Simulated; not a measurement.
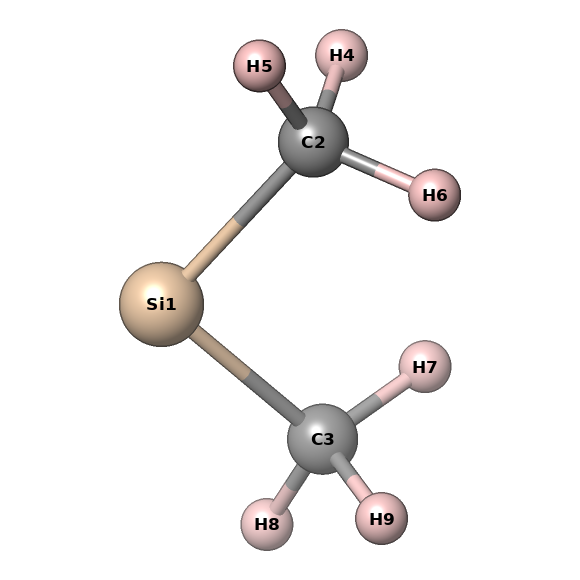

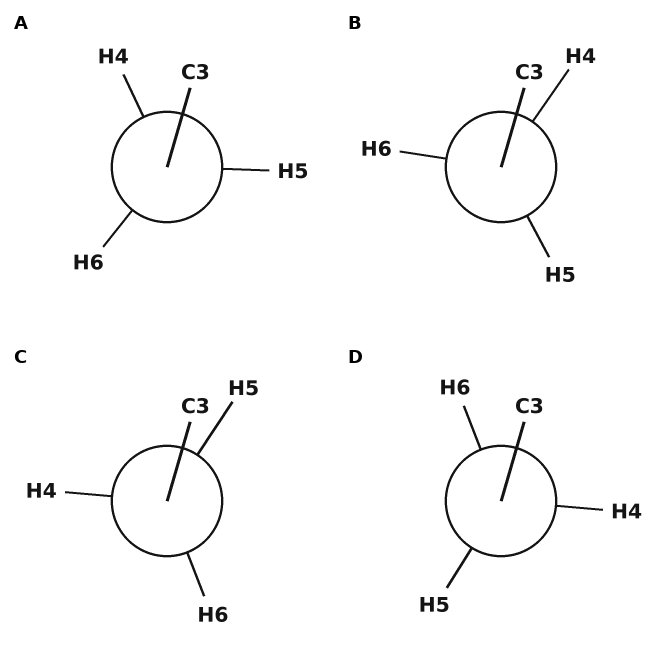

Distant atoms are faded towards the background colour. Bonds that would overlap in a projection are set slightly apart. Computed geometry: PBE0-D4/def2-TZVP optimisation.

> Which Newman projection shows the view along Si1–C2, with Si1 in front?

D. The torsion angle C3–Si1–C2–H4 is 79°, synclinal (gauche).

Cost: a run of the PBE0-D4/def2-TZVP relaxation behind this (9 atoms in its input) needed 8.5 s of wall time on 4 threads of Arm Neoverse V1. The host was shared with other jobs. The program was a development build.
